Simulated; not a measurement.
# ZnH₂ClOF: a reaction over two bond lengths

A grid of calculations on the system FHOZn + ClH, to see where the energy is lowest and how it rises around there.

Computed with an electronic-structure code. Level: RKS PBE0-D4/def2-SVP.

## 1. Reference: ZnH₂ClOF by itself

File input.yaml:

```yaml
crystal:
  periodic: [false, false, false]
  atoms:
    - { symbol: Zn, position_ang: [-0.012861, -0.342805, -0.217962] }
    - { symbol: F, position_ang: [0.228348, 1.169227, 1.259431] }
    - { symbol: O, position_ang: [0.287296, -2.084119, -0.510604] }
    - { symbol: H, position_ang: [-0.288956, 1.839558, 0.412396] }
    - { symbol: Cl, position_ang: [-0.968796, 1.884213, -1.201314] }
    - { symbol: H, position_ang: [0.755069, -2.466174, 0.258053] }
basis:
  gaussian: { orbitals: def2-SVP }
hamiltonian:
  xc: pbe0
  dispersion: d4
output:
  forces: true
relax:
  f_tol: 0.02
  max_steps: 120
  constraints:
    - { distance: [0, 4] }
    - { distance: [1, 3] }
    - { distance: [0, 1] }
    - { distance: [3, 4] }
  escape_saddle: false
```

Started as:

```console
$ dft run input.yaml --threads 1 --pin off --max-ram 2560MiB --backend cpu --events-out ev --progress --plain --runs-dir out
```

Log, shortened:

```text
Warning: RAYON_NUM_THREADS=1 ignored (pool sized by the plan → 1); use --threads N
[...]
Functional definition: PBE0
[...]
884 factors; integrals over basis functions are off by at most 2.8e-4 eV
[...]
mean field -65709.81318190 eV, -2414.7910947236 hartree, gradient 5.1e-5 eV, S^2 0.000000; 0 other end points of the search recorded, 0 dependent functions left out
[...]
reference -65709.81321595 eV, -2414.7910959751 hartree; 33, 33 occupied and 54, 54 virtual orbitals, 884 factors
relax step   1: F+E_penalty+E_count = -65709.89210479 eV  Δ(F+E_penalty+E_count) = +0.000e0 eV  max|allowed force component| = 6.259e-1 eV/Å  Δτ_max = 0.0000 Å  (28 SCF iters, accepted)
[...]
relax step   4: F+E_penalty+E_count = -65709.90171701 eV  Δ(F+E_penalty+E_count) = -6.362e-4 eV  max|allowed force component| = 3.859e-2 eV/Å  Δτ_max = 0.0119 Å  (34 SCF iters, accepted)
[...]
relax step   5: F+E_penalty+E_count = -65709.90194298 eV  Δ(F+E_penalty+E_count) = -2.260e-4 eV  max|allowed force component| = 4.349e-3 eV/Å  Δτ_max = 0.0149 Å  (34 SCF iters, accepted)
  distance Zn 0 - Cl 4 held at 2.615416 Å   reaction = +1.4596e0 eV/Å
  distance F 1 - H 3 held at 1.197671 Å   reaction = +2.5019e0 eV/Å
  distance Zn 0 - F 1 held at 2.127701 Å   reaction = +9.8876e-1 eV/Å
  distance H 3 - Cl 4 held at 1.751638 Å   reaction = +9.2765e-1 eV/Å
884 factors; integrals over basis functions are off by at most 2.7e-4 eV
[...]
mean field -65709.82289271 eV, -2414.7914515895 hartree, gradient 1.2e-5 eV, S^2 0.000000; 1 other end points of the search recorded, 0 dependent functions left out
[...]
reference -65709.82292674 eV, -2414.7914528401 hartree; 33, 33 occupied and 54, 54 virtual orbitals, 884 factors
Total energy: -65709.90197701 eV, -2414.7943578840 hartree
Atom 0 at    -0.004785    -0.343447    -0.219048 Å, force    -0.431195     1.943335     0.140899 eV/Å
Atom 1 at     0.230443     1.175688     1.252009 Å, force    -1.201996     0.712830    -2.432508 eV/Å
Atom 2 at     0.312001    -2.067038    -0.501759 Å, force    -0.001937     0.000578    -0.002862 eV/Å
Atom 3 at    -0.292468     1.854326     0.415092 Å, force     0.729147    -1.401764     0.895685 eV/Å
Atom 4 at    -0.976912     1.878889    -1.197102 Å, force     0.906503    -1.257553     1.399698 eV/Å
Atom 5 at     0.731822    -2.498519     0.250809 Å, force    -0.000522     0.002574    -0.000912 eV/Å
Dipole moment:     0.192036    -0.204132     0.338572 e Å
```

Wall time 28 s (1 thread of Arm Neoverse V1, shared host); peak memory 0.18 GiB.

Step by step:

| step | energy from step 1 (eV) | largest force component (eV/Å) |
| --- | --- | --- |
| 1 | 0.0000 | 0.6259 |
| 2 | -0.0069 | 0.2326 |
| 3 | -0.0090 | 0.0871 |
| 4 | -0.0096 | 0.0386 |
| 5 | -0.0098 | 0.0043 |

Bonds that changed most:

| bond | before (Å) | after (Å) | change (Å) |
| --- | --- | --- | --- |
| Zn1–O3 | 1.791 | 1.775 | -0.016 |
| O3–H6 | 0.978 | 0.964 | -0.014 |
| Zn1–Cl5 | 2.615 | 2.615 | +0.000 |
| Zn1–F2 | 2.128 | 2.128 | +0.000 |

## 2. Setting up the map

The axes are (1) distance Zn1–Cl5 (bond that forms): 9 values from 2.016 to 3.516 Å; (2) distance H4–Cl5 (bond that breaks): 9 values from 1.197 to 2.397 Å.

Relaxed at each point: all other coordinates. Energies count from a guessed transition structure relaxed with its forming and breaking bonds held. Points are written as (first, second).

Of the runs on the grid, 3 are shown in the steps below; the others differ only in the two coordinates.

## 3. Grid point (2.850 Å, 1.549 Å)

File input.yaml:

```yaml
crystal:
  periodic: [false, false, false]
  atoms:
    - { symbol: Zn, position_ang: [0.109647, -0.374877, 0.03791] }
    - { symbol: F, position_ang: [0.186201, 1.182572, 1.151235] }
    - { symbol: O, position_ang: [0.297765, -2.047305, -0.517414] }
    - { symbol: H, position_ang: [-0.339882, 1.794802, 0.267839] }
    - { symbol: Cl, position_ang: [-0.975016, 1.986832, -1.13185] }
    - { symbol: H, position_ang: [0.721384, -2.542125, 0.192282] }
basis:
  gaussian: { orbitals: def2-SVP }
hamiltonian:
  xc: pbe0
  dispersion: d4
output:
  forces: true
relax:
  f_tol: 0.02
  max_steps: 50
  escape_saddle: false
  constraints: [{ distance: [0, 4] }, { distance: [3, 4] }]
scf:
  lower_state_search: "off"
```

Started as:

```console
$ dft run input.yaml --threads 1 --pin off --max-ram 2560MiB --backend cpu --events-out ev --progress --plain --runs-dir out
```

Log, shortened:

```text
Warning: RAYON_NUM_THREADS=1 ignored (pool sized by the plan → 1); use --threads N
[...]
[... 1 set-up line as earlier in the session ...]
[...]
883 factors; integrals over basis functions are off by at most 2.6e-4 eV
[...]
mean field -65709.86784015 eV, -2414.7931033775 hartree, gradient 3.5e-6 eV, S^2 0.000000; 0 other end points of the search recorded, 0 dependent functions left out
[...]
reference -65709.86787563 eV, -2414.7931046813 hartree; 33, 33 occupied and 54, 54 virtual orbitals, 883 factors
relax step   1: F+E_penalty+E_count = -65709.94656702 eV  Δ(F+E_penalty+E_count) = +0.000e0 eV  max|allowed force component| = 4.139e-1 eV/Å  Δτ_max = 0.0000 Å  (16 SCF iters, accepted)
[...]
relax step   4: F+E_penalty+E_count = -65709.96950331 eV  Δ(F+E_penalty+E_count) = -1.697e-3 eV  max|allowed force component| = 3.717e-2 eV/Å  Δτ_max = 0.0170 Å  (22 SCF iters, accepted)
[...]
relax step   5: F+E_penalty+E_count = -65709.96979436 eV  Δ(F+E_penalty+E_count) = -2.911e-4 eV  max|allowed force component| = 9.446e-3 eV/Å  Δτ_max = 0.0123 Å  (14 SCF iters, accepted)
  distance Zn 0 - Cl 4 held at 2.850000 Å   reaction = +8.3371e-1 eV/Å
  distance H 3 - Cl 4 held at 1.549000 Å   reaction = +7.1364e-1 eV/Å
Total energy: -65709.96983000 eV, -2414.7968514351 hartree
Atom 0 at     0.124882    -0.355634     0.083866 Å, force    -0.319882     0.682589    -0.350312 eV/Å
Atom 1 at     0.182907     1.183269     1.145576 Å, force    -0.003880     0.008258    -0.008384 eV/Å
Atom 2 at     0.300466    -2.016392    -0.493504 Å, force    -0.000125    -0.004846    -0.003608 eV/Å
Atom 3 at    -0.348482     1.824155     0.262634 Å, force    -0.288750     0.058800    -0.646288 eV/Å
Atom 4 at    -0.976800     1.967371    -1.145949 Å, force     0.614082    -0.746133     1.011323 eV/Å
Atom 5 at     0.717126    -2.602871     0.147378 Å, force    -0.001444     0.001333    -0.002731 eV/Å
Dipole moment:     0.338488    -0.409599     0.559595 e Å
Checks for a lower state left out: stability, starts, cluster_reference, orbital_swaps, neighbouring_geometries, increment
```

It took 16 s on 1 thread of Arm Neoverse V1, shared host; peak memory 0.16 GiB.

The steps of the relaxation:

| step | energy from step 1 (eV) | largest force component (eV/Å) |
| --- | --- | --- |
| 1 | 0.0000 | 0.4139 |
| 2 | -0.0127 | 0.2693 |
| 3 | -0.0212 | 0.1117 |
| 4 | -0.0229 | 0.0372 |
| 5 | -0.0232 | 0.0094 |

Bond lengths before and after, largest changes first:

| bond | before (Å) | after (Å) | change (Å) |
| --- | --- | --- | --- |
| Zn1–F2 | 1.916 | 1.871 | -0.045 |
| Zn1–O3 | 1.772 | 1.767 | -0.005 |
| O3–H6 | 0.963 | 0.963 | +0.000 |
| H4–Cl5 | 1.549 | 1.549 | +0.000 |

Energy on the map's scale: −0.07 eV.

## 4. The run at (3.516 Å, 1.549 Å)

File input.yaml:

```yaml
crystal:
  periodic: [false, false, false]
  atoms:
    - { symbol: Zn, position_ang: [0.275274, -0.527538, 0.338984] }
    - { symbol: F, position_ang: [0.174828, 1.121756, 1.08872] }
    - { symbol: O, position_ang: [0.325632, -2.085317, -0.475042] }
    - { symbol: H, position_ang: [-0.421866, 1.891518, 0.129402] }
    - { symbol: Cl, position_ang: [-1.089099, 2.32425, -1.199863] }
    - { symbol: H, position_ang: [0.735332, -2.724768, 0.117802] }
basis:
  gaussian: { orbitals: def2-SVP }
hamiltonian:
  xc: pbe0
  dispersion: d4
output:
  forces: true
relax:
  f_tol: 0.02
  max_steps: 50
  escape_saddle: false
  constraints: [{ distance: [0, 4] }, { distance: [3, 4] }]
scf:
  lower_state_search: "off"
```

Started as:

```console
$ dft run input.yaml --threads 1 --pin off --max-ram 2560MiB --backend cpu --events-out ev --progress --plain --runs-dir out
```

Log, shortened:

```text
Warning: RAYON_NUM_THREADS=1 ignored (pool sized by the plan → 1); use --threads N
[...]
[... 1 set-up line as earlier in the session ...]
[...]
881 factors; integrals over basis functions are off by at most 2.2e-4 eV
[...]
mean field -65709.50194449 eV, -2414.7796569599 hartree, gradient 3.3e-6 eV, S^2 0.000000; 0 other end points of the search recorded, 0 dependent functions left out
[...]
reference -65709.50198108 eV, -2414.7796583047 hartree; 33, 33 occupied and 54, 54 virtual orbitals, 881 factors
relax step   1: F+E_penalty+E_count = -65709.57492648 eV  Δ(F+E_penalty+E_count) = +0.000e0 eV  max|allowed force component| = 2.754e-1 eV/Å  Δτ_max = 0.0000 Å  (16 SCF iters, accepted)
[...]
relax step   4: F+E_penalty+E_count = -65709.59837958 eV  Δ(F+E_penalty+E_count) = -3.523e-4 eV  max|allowed force component| = 3.967e-2 eV/Å  Δτ_max = 0.0031 Å  (15 SCF iters, accepted)
[...]
relax step   5: F+E_penalty+E_count = -65709.59847025 eV  Δ(F+E_penalty+E_count) = -9.066e-5 eV  max|allowed force component| = 7.000e-3 eV/Å  Δτ_max = 0.0031 Å  (15 SCF iters, accepted)
  distance Zn 0 - Cl 4 held at 3.516000 Å   reaction = +3.1752e-1 eV/Å
  distance H 3 - Cl 4 held at 1.549000 Å   reaction = +2.2924e0 eV/Å
Total energy: -65709.59850682 eV, -2414.7832055600 hartree
Atom 0 at     0.247330    -0.515994     0.279461 Å, force    -0.122446     0.265504    -0.132373 eV/Å
Atom 1 at     0.159729     1.109855     1.045599 Å, force     0.003743    -0.003161     0.007000 eV/Å
Atom 2 at     0.352460    -2.118406    -0.431004 Å, force     0.001169     0.000072     0.002819 eV/Å
Atom 3 at    -0.423196     1.913997     0.139707 Å, force    -0.994562     0.705264    -1.945252 eV/Å
Atom 4 at    -1.094401     2.391799    -1.172007 Å, force     1.112904    -0.967467     2.069850 eV/Å
Atom 5 at     0.758179    -2.781350     0.138246 Å, force    -0.000808    -0.000211    -0.002044 eV/Å
Dipole moment:     0.500495    -0.812730     0.704705 e Å
Checks for a lower state left out: stability, starts, cluster_reference, orbital_swaps, neighbouring_geometries, increment
```

Run time: 16 s. Hardware: 1 thread of Arm Neoverse V1, shared host; peak memory 0.16 GiB.

Relaxation path:

| step | energy from step 1 (eV) | largest force component (eV/Å) |
| --- | --- | --- |
| 1 | 0.0000 | 0.2754 |
| 2 | -0.0134 | 0.2379 |
| 3 | -0.0231 | 0.1273 |
| 4 | -0.0235 | 0.0397 |
| 5 | -0.0235 | 0.0070 |

Bond lengths before and after, largest changes first:

| bond | before (Å) | after (Å) | change (Å) |
| --- | --- | --- | --- |
| Zn1–F2 | 1.814 | 1.799 | -0.015 |
| Zn1–O3 | 1.758 | 1.756 | -0.002 |
| O3–H6 | 0.963 | 0.963 | -0.000 |
| H4–Cl5 | 1.549 | 1.549 | +0.000 |

That is 0.30 eV from the zero.

## 5. The run at (2.127 Å, 2.213 Å)

File input.yaml:

```yaml
crystal:
  periodic: [false, false, false]
  atoms:
    - { symbol: Zn, position_ang: [-0.179371, -0.235176, -0.573198] }
    - { symbol: F, position_ang: [0.251174, 1.05342, 1.232152] }
    - { symbol: O, position_ang: [0.290871, -1.942373, -0.464364] }
    - { symbol: H, position_ang: [-0.116766, 1.699345, 0.741113] }
    - { symbol: Cl, position_ang: [-0.952445, 1.605918, -1.305904] }
    - { symbol: H, position_ang: [0.706637, -2.181236, 0.370202] }
basis:
  gaussian: { orbitals: def2-SVP }
hamiltonian:
  xc: pbe0
  dispersion: d4
output:
  forces: true
relax:
  f_tol: 0.02
  max_steps: 50
  escape_saddle: false
  constraints: [{ distance: [0, 4] }, { distance: [3, 4] }]
scf:
  lower_state_search: "off"
```

Started as:

```console
$ dft run input.yaml --threads 1 --pin off --max-ram 2560MiB --backend cpu --events-out ev --progress --plain --runs-dir out
```

Log, shortened:

```text
Warning: RAYON_NUM_THREADS=1 ignored (pool sized by the plan → 1); use --threads N
[...]
[... 1 set-up line as earlier in the session ...]
[...]
878 factors; integrals over basis functions are off by at most 3.1e-4 eV
[...]
mean field -65710.61742065 eV, -2414.8206499526 hartree, gradient 6.2e-6 eV, S^2 0.000000; 0 other end points of the search recorded, 0 dependent functions left out
[...]
reference -65710.61745373 eV, -2414.8206511683 hartree; 33, 33 occupied and 54, 54 virtual orbitals, 878 factors
relax step   1: F+E_penalty+E_count = -65710.70060461 eV  Δ(F+E_penalty+E_count) = +0.000e0 eV  max|allowed force component| = 2.469e0 eV/Å  Δτ_max = 0.0000 Å  (14 SCF iters, accepted)
[...]
relax step   5: F+E_penalty+E_count = -65710.78371724 eV  Δ(F+E_penalty+E_count) = -1.638e-4 eV  max|allowed force component| = 3.425e-2 eV/Å  Δτ_max = 0.0126 Å  (22 SCF iters, accepted)
[...]
relax step   6: F+E_penalty+E_count = -65710.78380008 eV  Δ(F+E_penalty+E_count) = -8.285e-5 eV  max|allowed force component| = 1.598e-2 eV/Å  Δτ_max = 0.0088 Å  (14 SCF iters, accepted)
  distance Zn 0 - Cl 4 held at 2.127000 Å   reaction = -4.3673e-1 eV/Å
  distance H 3 - Cl 4 held at 2.212999 Å   reaction = +4.6243e-2 eV/Å
Total energy: -65710.78383313 eV, -2414.8267654986 hartree
Atom 0 at    -0.189133    -0.245395    -0.597920 Å, force     0.158731    -0.389439     0.144348 eV/Å
Atom 1 at     0.263849     1.019659     1.239926 Å, force     0.000070    -0.000116    -0.000328 eV/Å
Atom 2 at     0.296649    -1.947246    -0.462788 Å, force    -0.006100     0.015975    -0.004441 eV/Å
Atom 3 at    -0.121795     1.722770     0.742572 Å, force    -0.016894    -0.002581    -0.041126 eV/Å
Atom 4 at    -0.953322     1.609331    -1.305124 Å, force    -0.136987     0.375671    -0.101188 eV/Å
Atom 5 at     0.703852    -2.159221     0.383335 Å, force     0.001180     0.000490     0.002734 eV/Å
Dipole moment:     0.098073     0.193499     0.350777 e Å
Checks for a lower state left out: stability, starts, cluster_reference, orbital_swaps, neighbouring_geometries, increment
```

Wall time 20 s (1 thread of Arm Neoverse V1, shared host); peak memory 0.16 GiB.

Energy on the map's scale: −0.88 eV.

## 6. The map

81 points were computed. Energies in eV, from a guessed transition structure relaxed with its forming and breaking bonds held:

| distance H4–Cl5 (bond that breaks) (Å) ↓, distance Zn1–Cl5 (bond that forms) (Å) → | 2.016 | 2.127 | 2.281 | 2.456 | 2.647 | 2.850 | 3.063 | 3.285 | 3.516 |
| --- | --- | --- | --- | --- | --- | --- | --- | --- | --- |
| 2.397 | −0.73 | −0.86 | −0.78 | −0.48 | −0.05 | 0.41 | 0.87 | 1.28 | 1.64 |
| 2.213 | −0.73 | −0.88 | −0.81 | −0.53 | −0.13 | 0.30 | 0.73 | 1.11 | 1.43 |
| 2.035 | −0.71 | −0.87 | −0.83 | −0.57 | −0.21 | 0.20 | 0.58 | 0.92 | 1.20 |
| 1.864 | −0.63 | −0.81 | −0.79 | −0.58 | −0.25 | 0.10 | 0.44 | 0.72 | 0.94 |
| 1.702 | −0.46 | −0.67 | −0.69 | −0.53 | −0.26 | 0.02 | 0.28 | 0.48 | 0.64 |
| 1.549 | −0.17 | −0.42 | −0.51 | −0.42 | −0.25 | −0.07 | 0.09 | 0.21 | 0.30 |
| 1.409 | 0.25 | −0.07 | −0.26 | −0.29 | −0.25 | −0.18 | −0.10 | −0.04 | 0.01 |
| 1.286 | 0.72 | 0.31 | 0.00 | −0.15 | −0.19 | −0.18 | −0.14 | −0.10 | −0.07 |
| 1.197 | 1.14 | 0.68 | 0.31 | 0.12 | 0.05 | 0.05 | 0.08 | 0.11 | 0.14 |

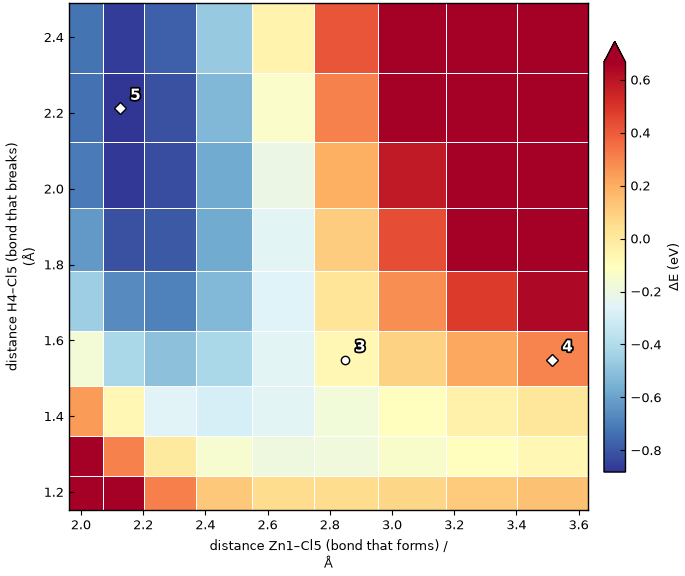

The map; numbers mark the steps of this session that print a point's run. Drawn: one coloured cell a grid point, one colour for all values above the top of the scale.

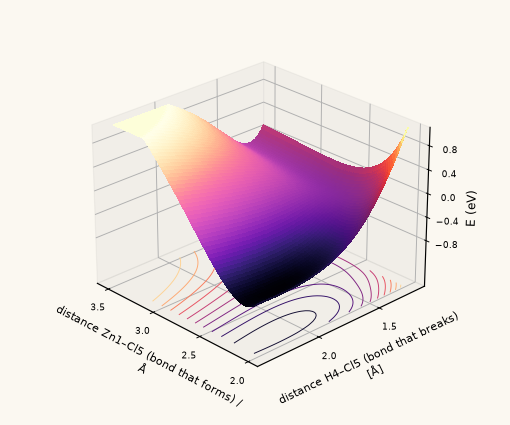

The same map in relief. In the figure: a relief with its contours projected below, the highest walls cut off. Between grid points the surface is interpolated.

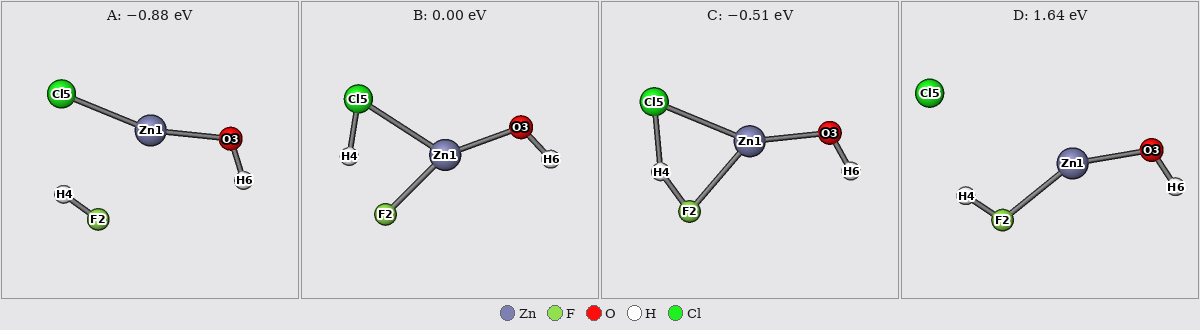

Structures on the grid, at one scale: A at (2.127 Å, 2.213 Å); B at (2.281 Å, 1.286 Å); C at (2.281 Å, 1.549 Å); D at (3.516 Å, 2.397 Å).

The dipole moment (D) at each point:

| distance H4–Cl5 (bond that breaks) (Å) ↓, distance Zn1–Cl5 (bond that forms) (Å) → | 2.016 | 2.127 | 2.281 | 2.456 | 2.647 | 2.850 | 3.063 | 3.285 | 3.516 |
| --- | --- | --- | --- | --- | --- | --- | --- | --- | --- |
| 2.397 | 2.3 | 2.4 | 2.6 | 3.0 | 3.6 | 4.3 | 5.2 | 6.1 | 7.2 |
| 2.213 | 1.9 | 2.0 | 2.3 | 2.8 | 3.4 | 4.2 | 5.2 | 6.2 | 7.4 |
| 2.035 | 1.5 | 1.6 | 1.9 | 2.5 | 3.2 | 4.1 | 5.2 | 6.3 | 7.6 |
| 1.864 | 1.1 | 1.2 | 1.7 | 2.3 | 3.1 | 4.0 | 5.3 | 6.4 | 7.4 |
| 1.702 | 0.8 | 1.0 | 1.4 | 2.1 | 3.1 | 4.1 | 5.1 | 6.1 | 6.8 |
| 1.549 | 0.7 | 0.7 | 1.2 | 1.9 | 2.8 | 3.7 | 4.5 | 5.2 | 5.7 |
| 1.409 | 0.8 | 0.7 | 0.9 | 1.5 | 2.2 | 2.8 | 3.5 | 4.0 | 4.5 |
| 1.286 | 1.3 | 1.0 | 0.5 | 0.7 | 1.3 | 2.0 | 2.6 | 3.2 | 3.7 |
| 1.197 | 1.9 | 1.4 | 0.8 | 0.3 | 0.8 | 1.5 | 2.2 | 2.8 | 3.4 |

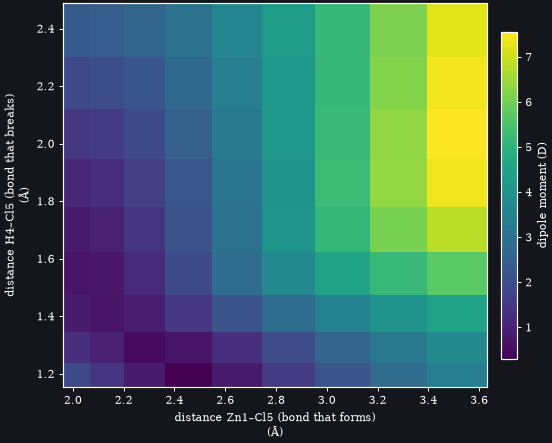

The dipole moment over the grid. In the figure: one coloured cell a grid point.

## 7. Results

| quantity | value |
| --- | --- |
| lowest point | (2.127 Å, 2.213 Å), −0.88 eV |
| highest computed point | (3.516 Å, 2.397 Å), 2.52 eV above the lowest |
| dipole moment (D) | 0.3 at (2.456 Å, 1.197 Å) to 7.6 at (3.516 Å, 2.035 Å); 2.0 at the lowest point |
| time for the whole task | 27 min on 1 thread, shared host |

The lowest computed point is at (2.127 Å, 2.213 Å), −0.88 eV from a guessed transition structure relaxed with its forming and breaking bonds held. No other kind of well shows on this grid. The highest computed point, (3.516 Å, 2.397 Å), lies 2.52 eV above the lowest. Round the minimum the valley is somewhat tilted: raising the first coordinate shifts the best value of the second coordinate downwards (coupling k₁₂/√(k₁₁k₂₂) about 0.2). The reference is spin-restricted, so regions with a bond pulled apart lie too high.
